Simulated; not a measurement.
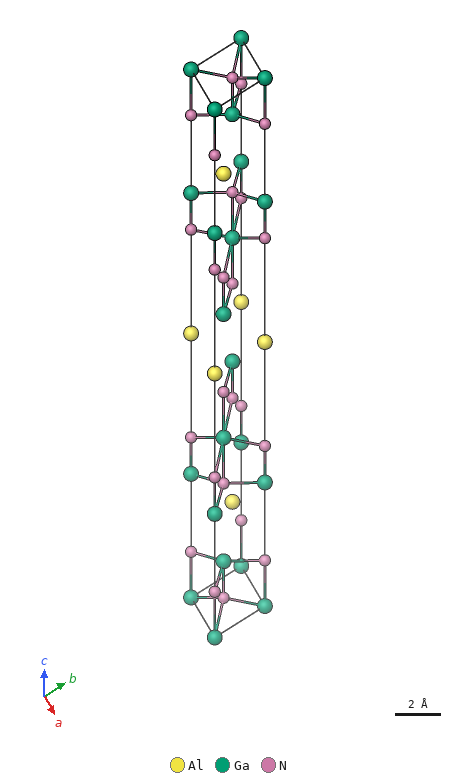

**Figure 1.** The structure (ball-and-stick view of the cell 3 times as large as that of the calculation, set on its symmetry axes, seen at an oblique angle).

**Single-point calculation of AlGa$_{3}$N$_{4}$**

System: AlGa$_{3}$N$_{4}$ (R-3m, 8 atoms in the cell).
Method: DFT PBE, scalar-relativistic, plane waves, PAW, spin-polarised.

The structure was made by swapping elements on the sites of another compound; it need not be a known phase. It belongs to a series of runs on one base structure; here: KZn4P3 type (R-3m, No. 166). Figures and captions count atoms from 1; the log counts them from 0 in places.

### Output
```
basis.fft_grid_basis auto: the FFT boxes are laid along the combinations [[1, 0, -1], [0, 1, -1], [0, 0, 1]] of the cell's own vectors, 3.364, 3.364 and 9.672 Å long. The dense box has 24×24×72 points. Along the cell's own vectors, as sized, it would have 72×72×72, 9.00 times as many. Of the 12 symmetry operations that the crystal satisfies within crystal.symmetry.tolerance (time reversal apart; of a slab, those that keep its plane) the dense box along the cell's own vectors carries 12, and the one as laid loses 8 of those. basis.fft_grid_basis: typed keeps the cell's own vectors: state it where this run's energies or levels are differenced outside the engine with another run's, or held beside a run that keeps those vectors.
Engine: dft, x86_64-unknown-linux-gnu
Pseudopotentials: kind: paw
Pseudopotential: Al, paw, valence charge 3, recommended cutoff 420 eV (normal), Al.paw
Pseudopotential: Ga, paw, valence charge 13, recommended cutoff 420 eV (normal), Ga.paw
Pseudopotential: N, paw, valence charge 5, recommended cutoff 420 eV (normal), N.paw
Functional definition: PBE
  parameter kappa = 0.804
  parameter beta = 0.06672455060314922
  exchange = pbe_x(kappa = kappa, mu = beta*pi^2/3)
  correlation = pbe_c(beta = beta)
Crystal: 8 atoms, lattice volume = 92.848 Å³
Basis set: ecut = 420 eV, 1825 PW (Γ), FFT grids on a1−a3, a2−a3, a3, exchange–correlation on 48×48×144 points (8 copies of the dense FFT grid, shifted against one another)
Bands: 41, of which v1, the nominal top of the filled ones, is band 31 counted from 1 (30 counted from 0)
Symmetry: 12 space group operations
Space group: R-3m (ITA 166), of the structure as read, at distance tolerance 4.5e-5 Å
Magnetic group: BNS 166.97 (UNI 1327), of the structure as read, at distance tolerance 4.5e-5 Å
k-points: 32 of 216
Non-local potential: Al, projectors of the file, l = 0: 2, l = 1: 2, l = 2: 1
Non-local potential: Ga, projectors of the file, l = 0: 2, l = 1: 2, l = 2: 3, l = 3: 1
Non-local potential: N, projectors of the file, l = 0: 2, l = 1: 2, l = 2: 1
PAW form: soft (Blöchl's): semilocal exchange-correlation on the pseudo side does not see the compensation charge
PAW one-centre angular grid: Al, 110 points (default); XC on 64 Gauss nodes
PAW one-centre angular grid: Ga, 590 points (default); XC on 64 Gauss nodes
PAW one-centre angular grid: N, 110 points (default); XC on 64 Gauss nodes
Initial density: superposition of atomic densities (chi_scale 0.1, normalization cell, long waves of neutral atoms (reshape's long-wave potential 2.05 eV rms, cloud 1.93 Å wide))
Starting moments: Σ|m| = 4 μB on 4 of 8 sites
Initial wavefunctions: pseudopotential atomic-orbital guess
Functional: x = pbe(κ = 0.804, μ = 0.2195149727645171), c = pbe(β = 0.06672455060314922)
SCF iter   1: F=—  HF=-13416.283496 eV  |F-HF|=—  |Δ(HF+E_count)|=         —  Δρ=4.52e-2 (↑3.74e-2 ↓4.52e-2)  dr2=5.57e0  dr2_m=3.39e-1  M=2.197 μB ∫|m|=2.567 μB  β_m=0.30  ethr=3.10e-3  ⟨swp⟩=6.0  Hψ=9640  notcnv=0  defer=21
preconditioner: auto → Kerker (q_TF=auto, 2.551 Å⁻¹)  [metal: Δε(μ)=0.011 eV  Ē_g=15.301 eV  σ=0.100 eV  W_gap=0.06  n_scr=30 (ndim 8)  ℏωp=30.3 eV  f_vac=0.000  D(μ)=2.44/eV (n_scr^D=12)]
spin=Collinear: Kerker preconditioning applied to the charge; magnetization (m = ρ↑ − ρ↓) channel mixes plain (no charge-response kernel on spin).
SCF iter   2: F=—  HF=-13415.821247 eV  |F-HF|=—  |Δ(HF+E_count)|=   4.62e-1  Δρ=2.99e-2 (↑2.58e-2 ↓2.99e-2)  dr2=1.72e0  dr2_m=2.12e-1  M=2.169 μB ∫|m|=2.483 μB  β_m=0.30  ethr=3.10e-3  ⟨swp⟩=2.0  Hψ=3529  notcnv=0  defer=183
SCF iter   3: F=—  HF=-13415.596634 eV  |F-HF|=—  |Δ(HF+E_count)|=   2.25e-1  Δρ=1.73e-2 (↑1.73e-2 ↓1.48e-2)  dr2=2.22e-1  dr2_m=1.40e-1  M=2.130 μB ∫|m|=2.382 μB  β_m=0.30  ethr=2.77e-3  ⟨swp⟩=2.6  Hψ=3831  notcnv=0  defer=188
SCF iter   4: F=—  HF=-13415.587761 eV  |F-HF|=—  |Δ(HF+E_count)|=   8.87e-3  Δρ=1.13e-2 (↑1.13e-2 ↓9.63e-3)  dr2=4.36e-2  dr2_m=8.58e-2  M=2.087 μB ∫|m|=2.320 μB  β_m=0.30  ethr=3.58e-4  ⟨swp⟩=2.0  Hψ=3325  notcnv=0  defer=196
SCF iter   5: F=—  HF=-13415.616754 eV  |F-HF|=—  |Δ(HF+E_count)|=   2.90e-2  Δρ=8.62e-3 (↑7.89e-3 ↓8.62e-3)  dr2=1.35e-2  dr2_m=5.37e-2  M=2.060 μB ∫|m|=2.280 μB  β_m=0.30  ethr=7.03e-5  ⟨swp⟩=2.4  Hψ=3829  notcnv=0  defer=196
SCF iter   6: F=—  HF=-13415.636287 eV  |F-HF|=—  |Δ(HF+E_count)|=   1.95e-2  Δρ=6.72e-3 (↑6.09e-3 ↓6.72e-3)  dr2=4.00e-3  dr2_m=3.44e-2  M=2.041 μB ∫|m|=2.245 μB  β_m=0.30  ethr=2.18e-5  ⟨swp⟩=2.4  Hψ=4032  notcnv=0  defer=195
SCF iter   7: F=—  HF=-13415.647222 eV  |F-HF|=—  |Δ(HF+E_count)|=   1.09e-2  Δρ=5.15e-3 (↑5.06e-3 ↓5.15e-3)  dr2=1.53e-3  dr2_m=2.20e-2  M=2.026 μB ∫|m|=2.217 μB  β_m=0.30  ethr=6.45e-6  ⟨swp⟩=2.0  Hψ=3904  notcnv=0  defer=195
SCF iter   8: F=—  HF=-13415.654415 eV  |F-HF|=—  |Δ(HF+E_count)|=   7.19e-3  Δρ=4.08e-3 (↑4.04e-3 ↓4.08e-3)  dr2=3.63e-4  dr2_m=1.40e-2  M=2.016 μB ∫|m|=2.197 μB  β_m=0.30  ethr=2.47e-6  ⟨swp⟩=2.2  Hψ=4333  notcnv=0  defer=195
Mixer restart at iter 8: flushing history
spin-set hold released at iteration 8 (site moments contracting): the magnetisation degrees of freedom join the quasi-Newton model from the next iteration; the mixer history was flushed
SCF iter   9: F=—  HF=-13415.658444 eV  |F-HF|=—  |Δ(HF+E_count)|=   4.03e-3  Δρ=3.36e-3 (↑3.21e-3 ↓3.36e-3)  dr2=6.02e-4  dr2_m=9.17e-3  M=2.008 μB ∫|m|=2.180 μB  β_m=0.56  ethr=5.85e-7  ⟨swp⟩=2.0  Hψ=4416  notcnv=0  defer=195
SCF iter  10: F=—  HF=-13415.665703 eV  |F-HF|=—  |Δ(HF+E_count)|=   7.26e-3  Δρ=9.95e-4 (↑9.95e-4 ↓5.87e-4)  dr2=4.13e-4  dr2_m=4.85e-4  M=1.981 μB ∫|m|=2.127 μB  β_m=0.63  ethr=5.85e-7  ⟨swp⟩=3.0  Hψ=4914  notcnv=0  defer=195
SCF iter  11: F=—  HF=-13415.666094 eV  |F-HF|=—  |Δ(HF+E_count)|=   3.91e-4  Δρ=3.39e-4 (↑2.18e-4 ↓3.39e-4)  dr2=4.88e-4  dr2_m=5.05e-5  M=1.972 μB ∫|m|=2.112 μB  β_m=0.69  ethr=5.85e-7  ⟨swp⟩=2.0  Hψ=4446  notcnv=0  defer=195
SCF iter  12: F=—  HF=-13415.666117 eV  |F-HF|=—  |Δ(HF+E_count)|=   2.29e-5  Δρ=7.40e-5 (↑7.40e-5 ↓6.83e-5)  dr2=7.68e-5  dr2_m=2.37e-6  M=1.971 μB ∫|m|=2.109 μB  β_m=0.69  ethr=5.85e-7  ⟨swp⟩=1.6  Hψ=2900  notcnv=0  defer=195
SCF iter  13: F=—  HF=-13415.666119 eV  |F-HF|=—  |Δ(HF+E_count)|=   1.56e-6  Δρ=4.52e-5 (↑4.52e-5 ↓3.26e-5)  dr2=1.74e-5  dr2_m=3.66e-7  M=1.971 μB ∫|m|=2.108 μB  β_m=0.65  ethr=1.24e-7  ⟨swp⟩=2.4  Hψ=3677  notcnv=0  defer=196
SCF iter  14: F=—  HF=-13415.666117 eV  |F-HF|=—  |Δ(HF+E_count)|=   1.37e-6  Δρ=2.59e-5 (↑2.29e-5 ↓2.59e-5)  dr2=2.57e-6  dr2_m=3.45e-7  M=1.970 μB ∫|m|=2.108 μB  β_m=0.69  ethr=2.80e-8  ⟨swp⟩=2.0  Hψ=2814  notcnv=0  defer=196
SCF iter  15: F=—  HF=-13415.666118 eV  |F-HF|=—  |Δ(HF+E_count)|=   4.18e-7  Δρ=8.36e-6 (↑8.36e-6 ↓6.92e-6)  dr2=4.79e-7  dr2_m=2.43e-8  M=1.970 μB ∫|m|=2.108 μB  β_m=0.73  ethr=4.15e-9  ⟨swp⟩=2.0  Hψ=3694  notcnv=0  defer=196
iter 16 did not close the SCF: its close was put off for a magnetic moment that had not settled (scf_convergence_deferred on its scf_iter line)
SCF iter  16: F=-13415.666118 eV  HF=-13415.666118 eV  |F-HF|=2.60e-8  |Δ(HF+E_count)|=   6.05e-8  Δρ=4.36e-6 (↑4.11e-6 ↓4.36e-6)  dr2=2.15e-8  dr2_m=1.16e-8  M=1.970 μB ∫|m|=2.108 μB  β_m=0.86  ethr=1.61e-10  ⟨swp⟩=9.5  Hψ=10448  notcnv=0
SCF iter  17: F=-13415.666118 eV  HF=-13415.666118 eV  |F-HF|=2.53e-9  |Δ(HF+E_count)|=   3.95e-8  Δρ=1.24e-6 (↑9.97e-7 ↓1.24e-6)  dr2=3.13e-9  dr2_m=3.05e-10  M=1.970 μB ∫|m|=2.108 μB  ethr=3.47e-11  ⟨swp⟩=1.9  Hψ=7559  notcnv=0
SCF 1 converged in 17 iterations: F = -13415.666118 eV  dr2 = 3.13e-9
  greatest PAW one-centre occupation: 0.997 electrons in one spin orbital (limit 2), on the Ga atom at site 3 (counted from 0), in its partial waves of l = 2
```

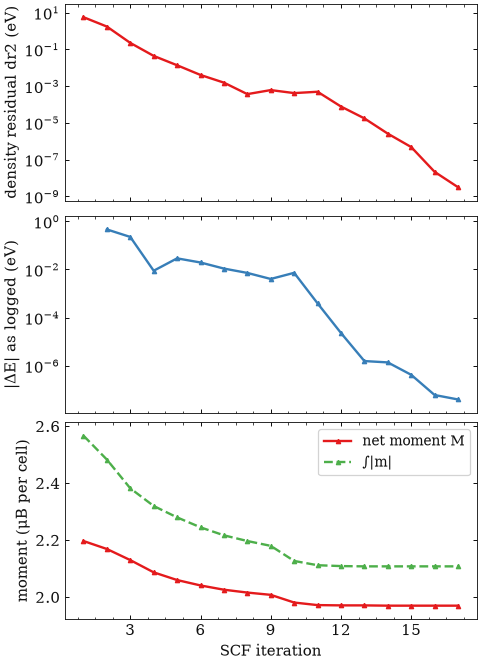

**Figure 2.** Convergence of the self-consistent field: density residual dr2, size of the energy change and magnetic moment against the SCF iteration. The residual falls almost steadily, with no more than small rises. The net moment goes from 2.2 to 2.0 μB per cell.

```
SCF converged after 17 iterations
Magnetization: 1.9704 μB (31.9852 up, 30.0148 down)
Absolute magnetization: 2.1078 μB (∫|ρ↑−ρ↓|, with the PAW one-centre terms)
Spin contamination: 0.0496 ħ² per cell (⟨S²⟩ above its minimum at these occupations)
Per-site moments (μB) at R_I (Å): [(0.015653982683051817, 1.1253412619917418), (0.00820846128416352, 0.8110308655562701), (0.008208461284163488, 0.8110308655562708), (0.0024251626450880748, 0.8753833317540635), (0.6560002594220157, 0.8110308655562701), (0.6560002594220167, 0.8110308655562708), (0.1562356283283643, 0.8148489157980966), (0.15623562832836432, 0.8148489157980966)]
Free energy (F): -13415.666118 eV
Harris-Foulkes:  -13415.666118 eV  (|F-HF|=2.53e-9)
Internal energy: -13415.657753 eV  (E = F + TS)
E sigma→0 (E₀):  -13415.661935 eV
Entropy (-TS):   -0.008365 eV (-1.046 meV/atom)
Fermi energy:    9.751702 eV
--- Per-component energies (eV) ---
  E_band       = -28.135480
  E_kinetic    = 880.878157
  E_local      = -7262.533352  (includes V_loc(G=0)·N_el)
  E_nonlocal   = 1484.031368
  E_hartree    = 3352.027064
  E_xc         = -482.263075
  E_vxc        = -502.537975  (∫ρ·V_xc dr)
  E_paw        = -6952.844600  (= ΣΔE_a)
  E_vpaw       = -1332.025415  (= ΣTr[D̂ρ^β])
  E_aug_tail   = -0.000056  (compensation charges beyond the density's cutoff)
  E_ewald      = -4434.953258
  E_smearing   = -0.008365  (= −TS)
  E_closure    = 0.000000  (closes the sum)
  Σ components = -13415.666118   (vs F -13415.666118, Δ=0.00e0)
--- Forces (eV/Å), atoms counted from 1 ---
  atom   1  Al    -0.00000000     0.00000000    -0.00000000
  atom   2  Ga     0.00000000     0.00000000     1.08507583
  atom   3  Ga    -0.00000000    -0.00000000    -1.08507583
  atom   4  Ga     0.00000000    -0.00000000     0.00000000
  atom   5  N      0.00000000    -0.00000000     1.59205471
  atom   6  N     -0.00000000     0.00000000    -1.59205471
  atom   7  N     -0.00000000    -0.00000000     1.63660342
  atom   8  N      0.00000000     0.00000000    -1.63660342
  max |Σ_I F_I| component: 1.16e-18 eV/Å
--- Stress (GPa, compression-positive) ---
        3.563590       0.000000      -0.000000
        0.000000       3.563590      -0.000000
       -0.000000      -0.000000      18.426847
  P = ⅓ Tr σ = 8.5180 GPa (85.180 kbar)
--- Band table (eV; the first three rows and the last of 64) ---
  k-point 0 ↑: bands = ["-7.4441", "-6.7371", "-6.1066", "-5.3675", "-4.9555", "-4.9555", "-4.9552", "-4.9552", "-4.7297", "-4.7297", "-4.7214", "-4.7214", "-4.5000", "-4.2257", "-4.2257", "-4.0320", "-4.0320", "-3.4857", "-2.2634", "1.5365", "4.7312", "5.2827", "7.0348", "7.0348", "7.1026", "7.1026", "7.7044", "8.3467", "8.4580", "8.4580", "8.7278", "8.7278", "10.7071", "12.8704", "14.9475", "15.3206", "15.3206", "15.4094", "16.4691", "16.4691", "17.8688"]
  k-point 1 ↑: bands = ["-7.1531", "-6.5527", "-5.9983", "-5.4310", "-4.9232", "-4.9130", "-4.9123", "-4.8952", "-4.7523", "-4.7466", "-4.7305", "-4.7226", "-4.4172", "-4.2355", "-4.2016", "-4.0425", "-4.0246", "-3.4055", "-2.1291", "1.8683", "4.2015", "4.4054", "5.8217", "6.3470", "6.7864", "6.7946", "7.2121", "7.7537", "8.0284", "9.0695", "9.1017", "9.3800", "10.7269", "12.8478", "13.7580", "14.5877", "14.7741", "15.0736", "16.3367", "17.2448", "17.9386"]
  k-point 2 ↑: bands = ["-6.4967", "-6.2287", "-5.8263", "-5.5577", "-4.8370", "-4.8336", "-4.8188", "-4.8044", "-4.7565", "-4.7207", "-4.7145", "-4.6586", "-4.2428", "-4.1717", "-4.0840", "-3.9887", "-3.9816", "-3.2027", "-2.1264", "1.8413", "3.0295", "3.7114", "4.3643", "5.4918", "5.5125", "6.0758", "7.2618", "7.4093", "8.0122", "8.2851", "9.3526", "9.4548", "10.4820", "11.1954", "12.8640", "14.0958", "14.1454", "15.5302", "16.5850", "18.0501", "18.3129"]
  k-point 31 ↓: bands = ["-6.8905", "-6.5475", "-5.7863", "-5.1009", "-4.9461", "-4.9461", "-4.9434", "-4.9434", "-4.7184", "-4.7184", "-4.7176", "-4.7176", "-4.4099", "-4.1743", "-4.1743", "-4.0311", "-4.0311", "-3.1052", "-1.7303", "1.8429", "4.8766", "6.1061", "7.3761", "7.3761", "7.4920", "7.4920", "8.0616", "9.3305", "9.3305", "9.4308", "9.5870", "9.5870", "10.2945", "13.7315", "15.3982", "15.3982", "15.4101", "16.3035", "16.3035", "16.5305", "16.7182"]
--- Löwdin populations: 8 sites ---
  site symbol       q [e]    m [muB]
     0     Al      2.5789     0.0170
     1     Ga     12.5225    -0.0164
     2     Ga     12.5225    -0.0164
     3     Ga     12.2187    -0.0892
     4      N      5.4415     0.8349
     5      N      5.4415     0.8349
     6      N      5.5404     0.1962
     7      N      5.5404     0.1962
  spilling = 0.003121 (of n_electrons = 62.000000)
```

### File populations.tsv
```
# site	symbol	l	j	q_up	q_dn
# orbitals = lowdin
# n_electrons = 62.000000
# spilling = 0.003121
0	Al	0_3S	-	0.564467	0.526848
0	Al	1_3P	-	0.733510	0.754086
1	Ga	0_4S	-	0.419514	0.428428
1	Ga	1_4P	-	0.849582	0.860985
1	Ga	2_3D	-	4.983944	4.980071
2	Ga	0_4S	-	0.419514	0.428428
2	Ga	1_4P	-	0.849582	0.860985
2	Ga	2_3D	-	4.983944	4.980071
3	Ga	0_4S	-	0.382012	0.424590
3	Ga	1_4P	-	0.687059	0.746201
3	Ga	2_3D	-	4.995687	4.983157
4	N	0_2S	-	0.811061	0.795607
4	N	1_2P	-	2.327150	1.507670
5	N	0_2S	-	0.811061	0.795607
5	N	1_2P	-	2.327150	1.507670
6	N	0_2S	-	0.803630	0.789639
6	N	1_2P	-	2.064662	1.882487
7	N	0_2S	-	0.803630	0.789639
7	N	1_2P	-	2.064662	1.882487
```

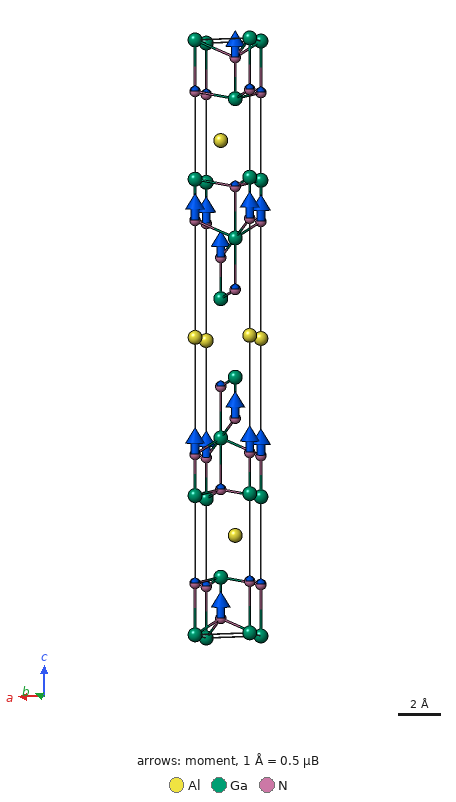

**Figure 3.** Magnetic moments of the sites as blue arrows (ball-and-stick view of the cell 3 times as large as that of the calculation, set on its symmetry axes, seen at an oblique angle); small moments hardly show. The run is collinear, so the axis drawn is arbitrary. Site moments: N5, N6 (0.66 μB); N7, N8 (0.16 μB). They are counted near the atoms and needn't add up to the moment of the cell. Atoms are counted from 1 in the order of the input.

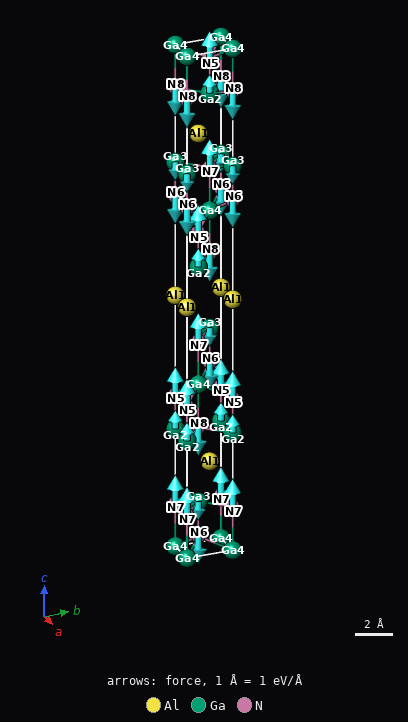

**Figure 4.** Forces on the atoms as teal arrows (ball-and-stick view of the cell 3 times as large as that of the calculation, set on its symmetry axes, seen slightly off an axis; atoms are numbered from 1 in the order of the input). The largest act on N7, N8 (1.64 eV/Å); N5, N6 (1.59 eV/Å); Ga2, Ga3 (1.09 eV/Å). The geometry is not a stationary point of this energy.

This output came from the following input.

### Input file
```yaml
crystal:
  lattice:
    - [1.681915451, 0.9710543384, 9.4748948564]
    - [-1.681915451, 0.9710543384, 9.4748948564]
    - [0.0, -1.9421086768, 9.4748948564]
  atoms:
    - { symbol: Al, position: [0.5, 0.5, 0.5] }
    - { symbol: Ga, position: [0.23407, 0.23407, 0.23407] }
    - { symbol: Ga, position: [0.76593, 0.76593, 0.76593] }
    - { symbol: Ga, position: [0.0, 0.0, 0.0] }
    - { symbol: "N", position: [0.30324, 0.30324, 0.30324], spin: 1.0 }
    - { symbol: "N", position: [0.69676, 0.69676, 0.69676], spin: 1.0 }
    - { symbol: "N", position: [0.08656, 0.08656, 0.08656], spin: 1.0 }
    - { symbol: "N", position: [0.91344, 0.91344, 0.91344], spin: 1.0 }
basis:
  ecutwfc: 420
kpoints:
  mp_grid: { grid: [6, 6, 6] }
hamiltonian:
  xc: pbe
scf:
  occupations: { method: gaussian, width: 0.1 }
  lower_state_search: "off"
output:
  forces: true
  stress: true
  eigenvalues: true
  populations: true
magnetization:
  spin_polarized: true
```

Run as:
```bash
dft run input.yaml --threads 1 --pin off --max-ram 2560MiB --backend cpu --events-out ev --progress --plain --runs-dir out
```

### Summary

- outcome: converged
- space group (tolerance 0.01 Å): R-3m (166)
- electrons treated: 62
- free energy: −13415.6661 eV
- Fermi energy: 9.752 eV
- gap on the k-point mesh: none (metallic)
- net moment of the cell: 1.97 μB
- integrated absolute moment: 2.11 μB
- pressure: 8.52 GPa
- largest force (length of the vector): 1.637 eV/Å
- hardware: 1 thread of Intel Xeon (Granite Rapids), 64 GiB of memory available, shared host
- wall time: 13 s
- peak memory: 0.53 GiB
